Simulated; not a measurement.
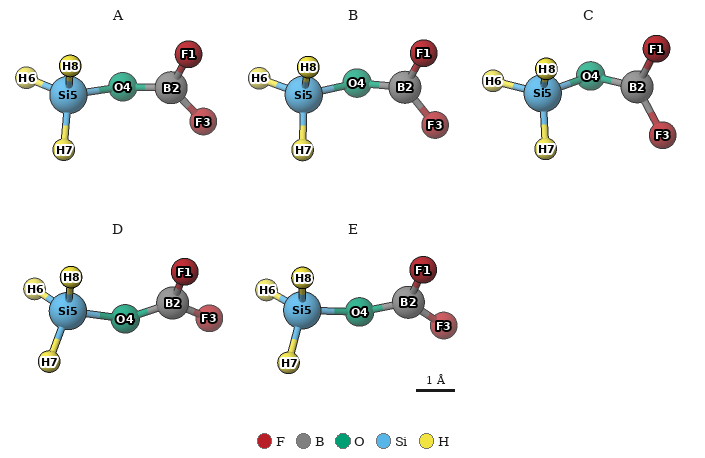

5 geometries from one relaxation of BSiH3OF2, in shuffled order. A ball-and-stick model, seen at a tilt.

The run was meant to prepare an end point of a later path (torsion) calculation, from a guessed geometry; whether the relaxed structure still is that end point isn't judged here.

The calculation used RKS B3LYP-D4/def2-SVP. (no spin polarisation; force threshold 0.015 eV/Å; at most 40 steps)

Q: Order the frames from highest to lowest energy.

A: C, B, A, E, D. They are steps 0, 2, 3, 5, 10, at +36.7 kcal/mol, +4.25 kcal/mol, +2.59 kcal/mol, +0.44 kcal/mol relative to the last. The largest move after the best rigid fit is that of F3, 1.14 Å. By element the largest moves are F 1.14 Å, O 0.92 Å, H 0.78 Å, Si 0.19 Å, B 0.16 Å. Near-neighbour distances that change, for instance: F1–B2 1.500 → 1.329 Å, B2–F3 1.461 → 1.323 Å, B2–O4 1.441 → 1.340 Å, Si5–H8 1.432 → 1.488 Å. Among the angles between lasting bonds that change: B2–O4–Si5 105.9° → 138.7°, F1–B2–O4 118.2° → 122.1°, O4–Si5–H8 112.8° → 110.2°. Among other motions, groups turn about B2–O4 by about 85°, O4–Si5 by about 55°. The energy falls by 36.7 kcal/mol in 10 geometry steps. Largest force component: 5.1 eV/Å at the start, 0.013 eV/Å at the end.

The B3LYP-D4/def2-SVP relaxation behind this (8 atoms in its input) took 72 s of wall time on one thread (processor not recorded). Command: `dft run input.yaml --threads 1 --pin off --max-ram 2048MiB --backend cpu --events-out ev --progress --plain --runs-dir out`. The program was a development build.
